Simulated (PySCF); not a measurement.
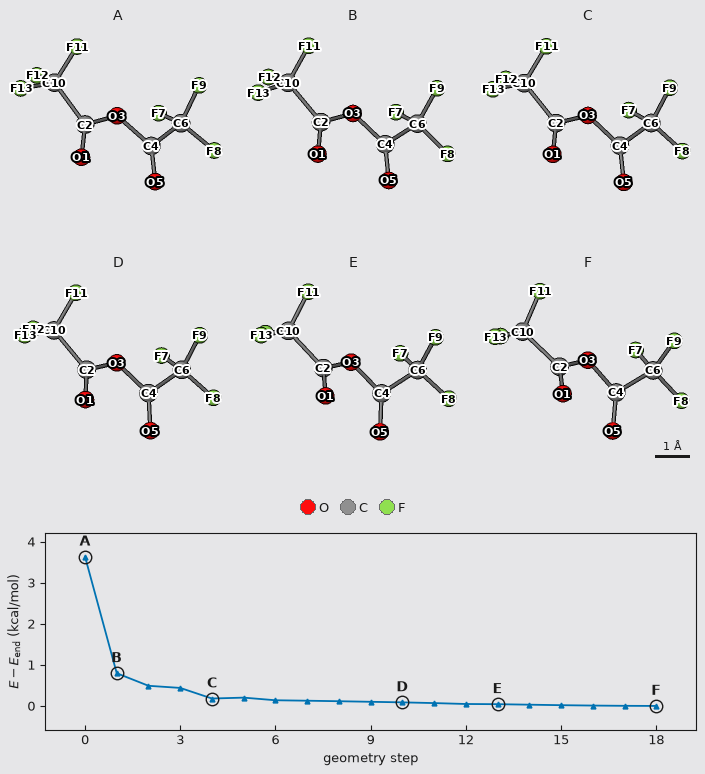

Frames of a relaxation of C$_{4}$O$_{3}$F$_{6}$, marked on the history of the run. A ball-and-stick model, seen at a tilt.

The start comes from GFN2-xTB. Its atoms were then displaced at random by about 0.01 Å.

Level of theory: PySCF, PBE0-D3(BJ)/def2-SVP geometry optimisation, gas phase. 

Describe the path.

The largest move after the best rigid fit is that of O5, 0.58 Å. Largest moves by element: O 0.58 Å, F 0.45 Å, C 0.22 Å. Among the contacts that change: O3–C4 1.413 → 1.366 Å, C10–F13 1.350 → 1.316 Å, C6–F8 1.345 → 1.317 Å, C6–F9 1.354 → 1.328 Å. Among the angles between lasting bonds that change: O5–C4–C6 128.3° → 125.1°. After 18 geometry steps the energy has fallen by 3.64 kcal/mol. The run took 2.8 min on 2 threads of Intel(R) Xeon(R) Platinum 8488C, with other jobs on the host. From step 0 to 1: F13 moves most (0.15 Å), energy −2.84 kcal/mol. From step 1 to 4: F11 moves most (0.12 Å), energy −0.62 kcal/mol. From step 4 to 10: O5 moves most (0.16 Å), energy −0.09 kcal/mol. From step 10 to 13: O5 moves most (0.24 Å), energy −0.04 kcal/mol. From step 13 to 18: F9 moves most (0.16 Å), energy −0.04 kcal/mol.
